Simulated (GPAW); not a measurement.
## BN in line between two Sb chains: transmission at several levels

How well does BN in line between two Sb chains conduct at low bias, and how far do basis and functional move the answer?

Program: GPAW 26.7.0. Level of theory: GPAW LCAO, PAW setups; Landauer transmission from Green's functions with principal layers (ASE), zero bias. Results are calculated unless marked as measured.

### 1. Starting point

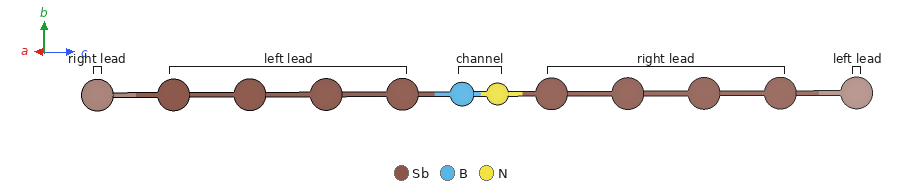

Start, viewed from the side, with the c axis across the page; antimony brown, boron blue, nitrogen yellow. Some periodic images of atoms are drawn too.

The cell holds 10 atoms: 8 Sb, 1 B and 1 N. Cell: a = 9.000 Å, b = 9.000 Å, c = 24.625 Å, α = 90.0°, β = 90.0°, γ = 90.0°. Regions: left lead, 4 atoms (4 Sb); channel, 2 atoms (1 B and 1 N); right lead, 4 atoms (4 Sb). Vacuum lies along a and b. The structure is stacked along c, and the current runs across the ab planes.

### 2. Double-zeta polarised basis

The script solves lead and junction separately, takes H and S in the orbital basis, and joins semi-infinite leads through their self-energies; the dzp basis is the working standard.

run.py reads:

```python
import json
import numpy as np
from ase import Atoms
from ase.transport.calculators import TransportCalculator
from gpaw import GPAW, FermiDirac
from gpaw.lcao.tools import get_lcao_hamiltonian
from scipy.linalg import eigh

# The junction with lead layers at both ends, along the third cell vector
device = Atoms(
    ['Sb', 'Sb', 'Sb', 'Sb', 'B', 'N', 'Sb', 'Sb', 'Sb', 'Sb'],
    positions=[
        [4.50000, 4.50000, 1.37500],
        [4.50000, 4.50000, 4.12500],
        [4.50000, 4.50000, 6.87500],
        [4.50000, 4.50000, 9.62500],
        [4.50000, 4.50000, 11.77410],
        [4.50000, 4.50000, 13.05410],
        [4.50000, 4.50000, 15.00000],
        [4.50000, 4.50000, 17.75000],
        [4.50000, 4.50000, 20.50000],
        [4.50000, 4.50000, 23.25000]],
    cell=[[9.0, 0.0, 0.0], [0.0, 9.0, 0.0], [0.0, 0.0, 24.625]],
    pbc=True)

# One principal layer of the lead: the first 2 atoms of the device
lead = Atoms(
    ['Sb', 'Sb'],
    positions=[
        [4.50000, 4.50000, 1.37500],
        [4.50000, 4.50000, 4.12500]],
    cell=[[9.0, 0.0, 0.0], [0.0, 9.0, 0.0], [0.0, 0.0, 5.5]],
    pbc=True)

settings = dict(mode='lcao', basis='dzp', xc='PBE', h=0.18,
                occupations=FermiDirac(0.1), maxiter=250,
                mixer=dict(beta=0.1, nmaxold=8, weight=100.0),
                convergence=dict(density=0.0001))
energies = np.arange(-2, 2 + 1e-9, 0.05)
eta = 0.0001
n1, n2 = 1, 1
# k and -k transmit alike, so half of the mesh across the current serves
mesh = [(i, j) for i in range(n1) for j in range(n2) if (i, j) <= (-i % n1, -j % n2)]
weights = np.array([1 if (i, j) == (-i % n1, -j % n2) else 2 for i, j in mesh]) / (n1 * n2)

# [... helper functions left out ...]
fermi_lead = ground_state(lead, (1, 1, 20), 'lead.txt')
fermi_device = ground_state(device, (1, 1, 3), 'device.txt')
# [... loop over the mesh left out, but for ...]
        # Shift the lead onto the potential of the device's first layer
        shift = ((H[:, 0, 0] - H0[:, 0, 0]) / S0[0, 0]).real.mean()
# [...]
kT = 8.617333e-5 * 300
bias = [0.1, 0.2, 0.5, 1.0, 1.5, 2.0]
# [... integrals and printing left out ...]
```

Run with:

```
$ OMP_NUM_THREADS=1 OPENBLAS_NUM_THREADS=1 python run.py
```

Log:

```text
basis functions: device 210, principal layer 46
Fermi level: lead -3.1684 eV, device -3.2187 eV; lead shifted by -0.0365 eV
largest coupling past the next layer 7.85e-05 eV, largest misfit of the first layer 0.098 eV
  E-E_F (eV)   T (one spin)  [channel counts left out]
    -2.000    6.9666e-02
    -1.950    6.9475e-02
    -1.900    6.9295e-02
    -1.850    6.9126e-02
    -1.800    6.8967e-02
    -1.750    6.8819e-02
    -1.700    6.8681e-02
    -1.650    6.8553e-02
    -1.600    1.0212e-01
    -1.550    1.8573e-01
    -1.500    2.9180e-01
    -1.450    4.0108e-01
    -1.400    4.9727e-01
    -1.350    5.7386e-01
    -1.300    6.3197e-01
    -1.250    6.7586e-01
[...]
1.650    7.0949e-01
     1.700    6.4907e-01
     1.750    5.7793e-01
     1.800    4.9235e-01
     1.850    3.8694e-01
     1.900    2.5366e-01
     1.950    8.0041e-02
     2.000    6.9714e-02
conductance at 300 K: 1.4764 G0 a cell; thermopower -1.046 uV/K
current from the zero-bias T(E) at 0.1 V: 11.434 uA
current from the zero-bias T(E) at 0.2 V: 22.838 uA
current from the zero-bias T(E) at 0.5 V: 56.586 uA
current from the zero-bias T(E) at 1.0 V: 109.73 uA
current from the zero-bias T(E) at 1.5 V: 157.12 uA
current from the zero-bias T(E) at 2.0 V: 198.34 uA
```

Run time: 42 s. Hardware: 1 thread of Arm Neoverse V1, shared host; peak memory 1.2 GiB.

Numbers from this step:

```yaml
conductance: 1.476 G₀
largest_coupling_past_the_next_principal_layer: 7.85e-5 eV
largest_misfit_of_the_first_principal_layer: 0.09840 eV
shift_that_aligns_the_lead: -0.03651 eV
basis_functions_of_the_junction: 210
basis_functions_of_a_principal_layer: 46
transmission_at_the_fermi_level_one_spin: 1.478
```

One spin. Transmission, zone mean against energy, zero at the Fermi level:

| energy (eV) | transmission, zone mean |
| --- | --- |
| -2.000 | 0.0697 |
| -1.800 | 0.0690 |
| -1.600 | 0.102 |
| -1.400 | 0.497 |
| -1.200 | 0.710 |
| -1.000 | 0.815 |
| -0.800 | 0.941 |
| -0.600 | 1.10 |
| -0.400 | 1.27 |
| -0.200 | 1.41 |
| 0.000 | 1.48 |
| 0.150 | 1.49 |
| 0.200 | 1.49 |
| 0.400 | 1.45 |
| 0.600 | 1.38 |
| 0.800 | 1.28 |
| 1.000 | 1.17 |
| 1.200 | 1.05 |
| 1.400 | 0.923 |
| 1.600 | 0.762 |
| 1.800 | 0.492 |
| 2.000 | 0.0697 |

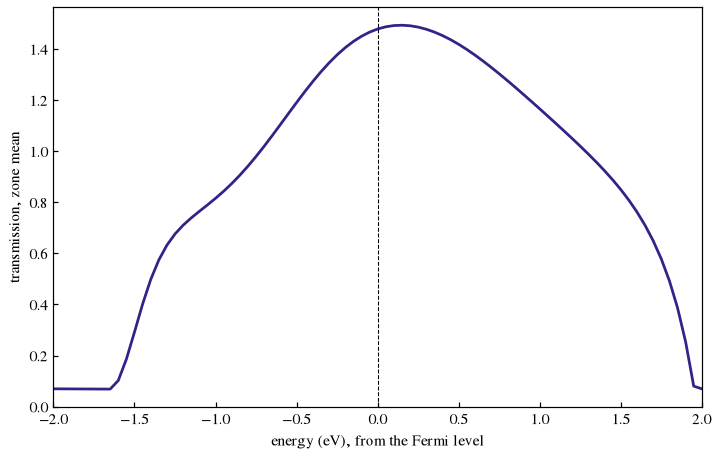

Transmission, zone mean against energy.

Not self-consistent under bias; the bias window is split evenly. Table of current through one cell, from the zero-bias transmission by bias:

| bias (V) | current through one cell, from the zero-bias transmission (μA) |
| --- | --- |
| 0.100 | 11.4 |
| 0.200 | 22.8 |
| 0.500 | 56.6 |
| 1.000 | 110 |
| 1.500 | 157 |
| 2.000 | 198 |

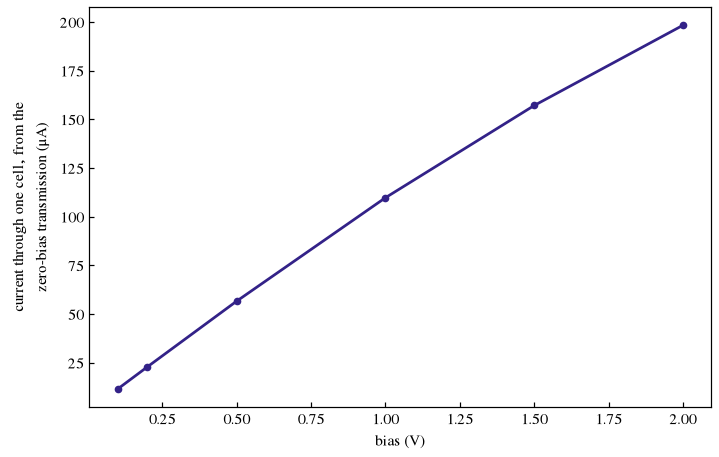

Current through one cell, from the zero-bias transmission against bias.

The transmission of the three most open eigenchannels by energy, zero at the Fermi level:

| energy (eV) | channel 1 | channel 2 | channel 3 |
| --- | --- | --- | --- |
| -2.000 | 0.0697 | 1.1e-12 | 0 |
| -1.800 | 0.0690 | 1.1e-12 | 0 |
| -1.600 | 0.0684 | 0.0168 | 0.0168 |
| -1.400 | 0.215 | 0.215 | 0.0681 |
| -1.200 | 0.321 | 0.321 | 0.0678 |
| -1.000 | 0.374 | 0.374 | 0.0677 |
| -0.800 | 0.437 | 0.437 | 0.0677 |
| -0.600 | 0.518 | 0.518 | 0.0678 |
| -0.400 | 0.602 | 0.602 | 0.0680 |
| -0.200 | 0.668 | 0.668 | 0.0682 |
| 0.000 | 0.705 | 0.705 | 0.0684 |
| 0.200 | 0.711 | 0.711 | 0.0686 |
| 0.400 | 0.692 | 0.692 | 0.0688 |
| 0.600 | 0.654 | 0.654 | 0.0689 |
| 0.800 | 0.604 | 0.604 | 0.0690 |
| 1.000 | 0.548 | 0.548 | 0.0690 |
| 1.200 | 0.490 | 0.490 | 0.0691 |
| 1.400 | 0.427 | 0.427 | 0.0691 |
| 1.600 | 0.346 | 0.346 | 0.0692 |
| 1.800 | 0.211 | 0.211 | 0.0694 |
| 2.000 | 0.0697 | 3.8e-9 | 3.8e-9 |

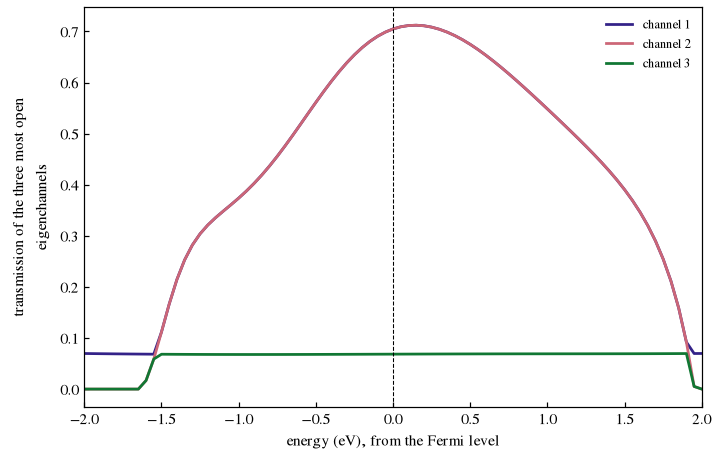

Transmission of the three most open eigenchannels, plotted against energy.

Couplings past the next layer reach 7.9e-5 eV, small enough to drop; the matrix elements of the cell's first layer differ from the bulk lead's by up to 0.098 eV. That layer keeps its own values in the calculation, and only beyond it is the lead taken as perfect. The Fermi levels of lead and junction count from different zeros of potential, one for each periodic cell; with both set to zero, the small remaining shift is what aligns them. By hand: G = 1.476 × 77.48 μS = 114 μS, a resistance of 8.74 kΩ; at 0.1 V a linear junction would pass 11.4 μA, and the integral over the bias window gives 11.4 μA.

### 3. Single-zeta polarised basis

The second zeta is dropped, the polarisation orbitals stay.

run.py, as its differences from that of step 2:

```diff
@@ -34,3 +34,3 @@
 
-settings = dict(mode='lcao', basis='dzp', xc='PBE', h=0.18,
+settings = dict(mode='lcao', basis='szp(dzp)', xc='PBE', h=0.18,
                 occupations=FermiDirac(0.1), maxiter=250,
```

Log:

```text
basis functions: device 130, principal layer 28
Fermi level: lead -3.3261 eV, device -3.4551 eV; lead shifted by -0.0466 eV
largest coupling past the next layer 7.85e-05 eV, largest misfit of the first layer 0.084 eV
  E-E_F (eV)   T (one spin)  [channel counts left out]
    -2.000    7.2500e-02
    -1.950    7.2406e-02
    -1.900    7.2321e-02
    -1.850    7.2243e-02
    -1.800    7.2174e-02
    -1.750    7.2112e-02
    -1.700    7.2059e-02
    -1.650    7.2014e-02
    -1.600    9.8752e-02
    -1.550    1.5941e-01
    -1.500    2.4857e-01
    -1.450    3.5149e-01
    -1.400    4.4844e-01
    -1.350    5.2756e-01
    -1.300    5.8725e-01
    -1.250    6.3147e-01
[...]
1.650    7.4880e-01
     1.700    6.9277e-01
     1.750    6.2427e-01
     1.800    5.3726e-01
     1.850    4.2165e-01
     1.900    2.5947e-01
     1.950    7.7041e-02
     2.000    7.8634e-02
conductance at 300 K: 1.4788 G0 a cell; thermopower -1.187 uV/K
current from the zero-bias T(E) at 0.1 V: 11.453 uA
current from the zero-bias T(E) at 0.2 V: 22.877 uA
current from the zero-bias T(E) at 0.5 V: 56.681 uA
current from the zero-bias T(E) at 1.0 V: 109.87 uA
current from the zero-bias T(E) at 1.5 V: 157.09 uA
current from the zero-bias T(E) at 2.0 V: 197.82 uA
```

Elapsed: 38 s, on 1 thread; peak memory 1.2 GiB.

This step gave:

* conductance: 1.479 G₀
* largest misfit of the first principal layer: 0.08368 eV
* shift that aligns the lead: -0.04662 eV
* basis functions of the junction: 130
* basis functions of a principal layer: 28
* transmission at the Fermi level (one spin): 1.481

One spin. Transmission, zone mean against energy, zero at the Fermi level:

| energy (eV) | transmission, zone mean |
| --- | --- |
| -2.0000 | 0.0725 |
| -1.7500 | 0.0721 |
| -1.5000 | 0.249 |
| -1.2500 | 0.631 |
| -1.0000 | 0.772 |
| -0.7500 | 0.949 |
| -0.5000 | 1.18 |
| -0.2500 | 1.37 |
| 0.0000 | 1.48 |
| 0.1500 | 1.50 |
| 0.2500 | 1.50 |
| 0.5000 | 1.43 |
| 0.7500 | 1.32 |
| 1.0000 | 1.18 |
| 1.2500 | 1.03 |
| 1.5000 | 0.875 |
| 1.7500 | 0.624 |
| 2.0000 | 0.0786 |

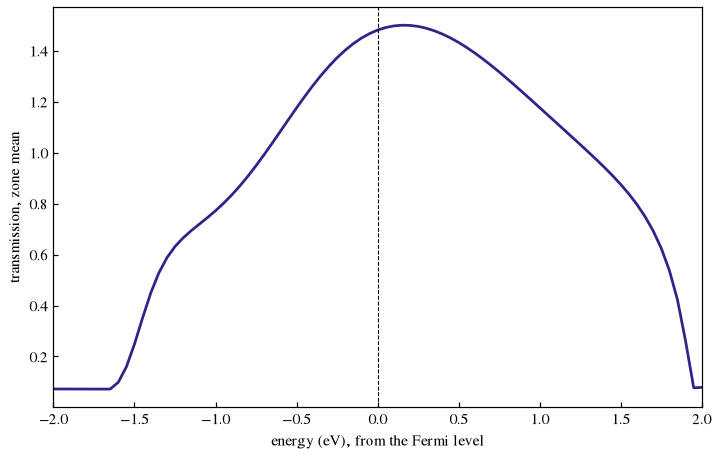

Transmission, zone mean against energy.

Not self-consistent under bias; the bias window is split evenly. Current through one cell, from the zero-bias transmission against bias:

| bias (V) | current through one cell, from the zero-bias transmission (μA) |
| --- | --- |
| 0.100 | 11.5 |
| 0.200 | 22.9 |
| 0.500 | 56.7 |
| 1.000 | 110 |
| 1.500 | 157 |
| 2.000 | 198 |

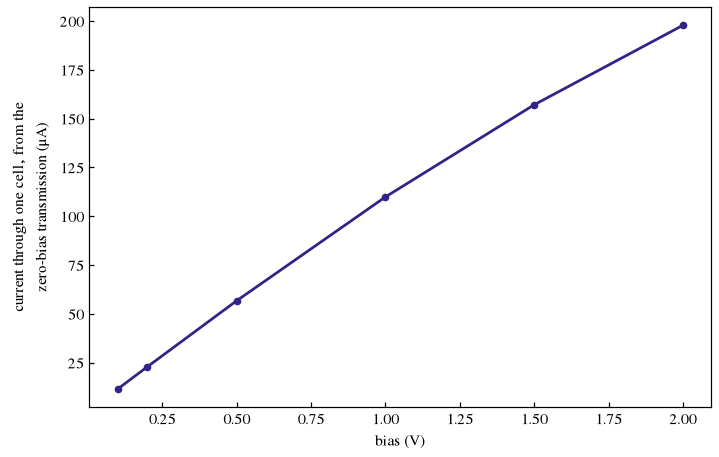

Current through one cell, from the zero-bias transmission against bias.

Table of transmission of the three most open eigenchannels by energy, zero at the Fermi level:

| energy (eV) | channel 1 | channel 2 | channel 3 |
| --- | --- | --- | --- |
| -2.000 | 0.0725 | 0 | 0 |
| -1.500 | 0.0883 | 0.0883 | 0.0719 |
| -1.000 | 0.350 | 0.350 | 0.0721 |
| -0.500 | 0.551 | 0.551 | 0.0730 |
| 0.000 | 0.703 | 0.703 | 0.0742 |
| 0.500 | 0.678 | 0.678 | 0.0755 |
| 1.000 | 0.550 | 0.550 | 0.0765 |
| 1.500 | 0.399 | 0.399 | 0.0774 |
| 2.000 | 0.0786 | 2.3e-9 | 2.3e-9 |

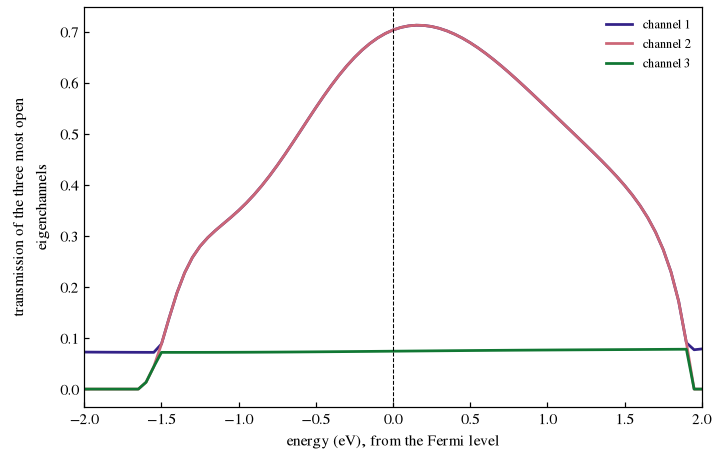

Transmission of the three most open eigenchannels against energy.

The conductance equals that of the dzp run to 0.2 %.

### 4. Minimal basis

One function for each valence shell of the setup, as for a first survey of a large system.

run.py, as its differences from that of step 3:

```diff
@@ -34,3 +34,3 @@
 
-settings = dict(mode='lcao', basis='szp(dzp)', xc='PBE', h=0.18,
+settings = dict(mode='lcao', basis='sz(dzp)', xc='PBE', h=0.18,
                 occupations=FermiDirac(0.1), maxiter=250,
```

Log:

```text
basis functions: device 80, principal layer 18
Fermi level: lead -3.0918 eV, device -3.2632 eV; lead shifted by -0.0417 eV
largest coupling past the next layer 7.91e-05 eV, largest misfit of the first layer 0.089 eV
  E-E_F (eV)   T (one spin)  [channel counts left out]
    -2.000    6.7371e-02
    -1.950    6.7359e-02
    -1.900    6.7359e-02
[...]
1.950    7.8987e-02
     2.000    7.9235e-02
conductance at 300 K: 1.5289 G0 a cell; thermopower -1.298 uV/K
current from the zero-bias T(E) at 0.1 V: 11.842 uA
current from the zero-bias T(E) at 0.2 V: 23.658 uA
current from the zero-bias T(E) at 0.5 V: 58.702 uA
current from the zero-bias T(E) at 1.0 V: 114.36 uA
current from the zero-bias T(E) at 1.5 V: 164.39 uA
current from the zero-bias T(E) at 2.0 V: 207.61 uA
```

It took 28 s on 1 thread; peak memory 1.1 GiB.

Numbers from this step:

```yaml
conductance: 1.529 G₀
largest_coupling_past_the_next_principal_layer: 7.91e-5 eV
largest_misfit_of_the_first_principal_layer: 0.08909 eV
shift_that_aligns_the_lead: -0.04174 eV
basis_functions_of_the_junction: 80
basis_functions_of_a_principal_layer: 18
transmission_at_the_fermi_level_one_spin: 1.531
```

One spin. Transmission, zone mean against energy, zero at the Fermi level:

| energy (eV) | transmission, zone mean |
| --- | --- |
| -2.000 | 0.0674 |
| -1.500 | 0.488 |
| -1.000 | 0.851 |
| -0.500 | 1.24 |
| 0.000 | 1.53 |
| 0.200 | 1.56 |
| 0.500 | 1.50 |
| 1.000 | 1.20 |
| 1.500 | 0.808 |
| 2.000 | 0.0792 |

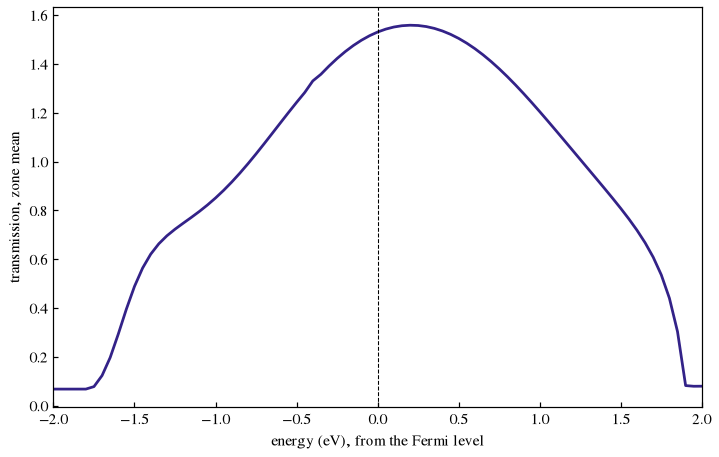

Transmission, zone mean, plotted against energy.

The conductance, 1.53 G₀, lies 3.6 % above that of the dzp run.

### 5. LDA in the dzp basis: xc = "LDA"

Back in the dzp basis, the functional changes from PBE to LDA, to set the spread between functionals beside that between bases.

run.py, as its differences from that of step 4:

```diff
@@ -34,3 +34,3 @@
 
-settings = dict(mode='lcao', basis='sz(dzp)', xc='PBE', h=0.18,
+settings = dict(mode='lcao', basis='dzp', xc='LDA', h=0.18,
                 occupations=FermiDirac(0.1), maxiter=250,
```

Log:

```text
basis functions: device 210, principal layer 46
Fermi level: lead -3.3982 eV, device -3.4477 eV; lead shifted by -0.0399 eV
largest coupling past the next layer 7.81e-05 eV, largest misfit of the first layer 0.091 eV
  E-E_F (eV)   T (one spin)  [channel counts left out]
    -2.000    6.1037e-02
    -1.950    6.0928e-02
    -1.900    6.0830e-02
[...]
1.950    6.1820e-02
     2.000    6.2216e-02
conductance at 300 K: 1.4986 G0 a cell; thermopower -1.033 uV/K
current from the zero-bias T(E) at 0.1 V: 11.606 uA
current from the zero-bias T(E) at 0.2 V: 23.183 uA
current from the zero-bias T(E) at 0.5 V: 57.438 uA
current from the zero-bias T(E) at 1.0 V: 111.35 uA
current from the zero-bias T(E) at 1.5 V: 159.32 uA
current from the zero-bias T(E) at 2.0 V: 200.84 uA
```

Wall time 37 s (1 thread); peak memory 1.2 GiB.

This step gave:

| Property | Result |
| --- | --- |
| conductance | 1.499 G₀ |
| largest coupling past the next principal layer | 7.81e-5 eV |
| largest misfit of the first principal layer | 0.09125 eV |
| shift that aligns the lead | -0.03992 eV |
| basis functions of the junction | 210 |
| basis functions of a principal layer | 46 |
| transmission at the Fermi level (one spin) | 1.501 |

The conductance, 1.50 G₀, lies 1.5 % above that of the dzp run.

### 6. All levels side by side

Times are for 1 thread of Arm Neoverse V1, shared host. The series side by side:

| no. | run | conductance (G₀) | time | memory (GiB) |
| --- | --- | --- | --- | --- |
| 1 | dzp | 1.476 | 42 s | 1.2 |
| 2 | szp | 1.479 | 38 s | 1.2 |
| 3 | sz | 1.529 | 28 s | 1.1 |
| 4 | dzp LDA | 1.499 | 37 s | 1.2 |

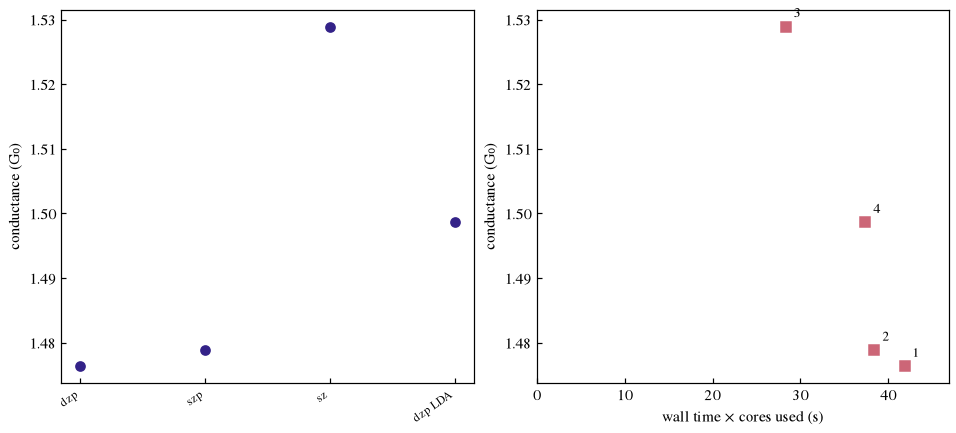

The series as plots; the last panel sets the first result against cost, with the runs numbered as in the table.

(Part 1 of 2 ends here.)

[Logs are printed without paths, hosts, clocks, repeated set-up lines and the standing remarks that a program may print on its own settings, such as how far it seeks lower states.]

[Hosts, paths, dates, database ids (printed as entryN), source tags and the programs' standing remarks are cut or masked in the printed files.]
